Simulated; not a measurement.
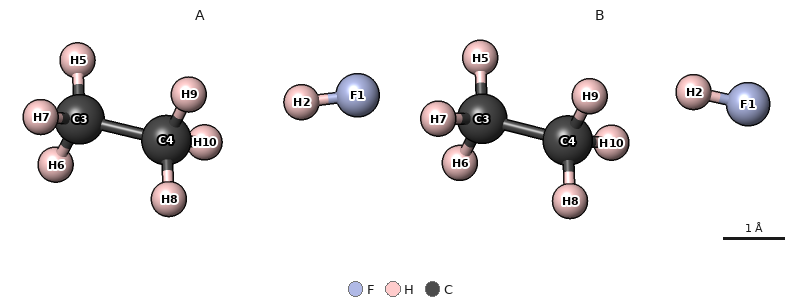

Two geometries of C$_{2}$H$_{7}$F (coarse preliminary run), drawn at one scale. One is the start of a relaxation, the other its converged end. Style: ball-and-stick. Shown at a tilt.

Level of theory: RKS PBE-D4/def2-SVP. Settings: force threshold 0.03 eV/Å; at most 250 steps.

**Which one is relaxed?**

Structure B is the relaxed one. F1 moves most after the best rigid fit: 0.26 Å. By element the largest moves are F 0.26 Å, H 0.23 Å, C 0.07 Å. Among the contacts that change: C3–H5 1.089 → 1.109 Å, C3–C4 1.522 → 1.527 Å. Bond angles that change, for instance: C3–C4–H10 109.5° → 111.7°, H8–C4–H9 108.2° → 106.2°. After 5 geometry steps the energy has fallen by 0.078 eV. Largest force component: 0.7 eV/Å at the start, 0.02 eV/Å at the end.

Time and hardware: the run behind this (10 atoms in its input) took 3.4 s on 4 threads of Arm Neoverse V2. The host was shared, so the time is rough. The program was a development build.
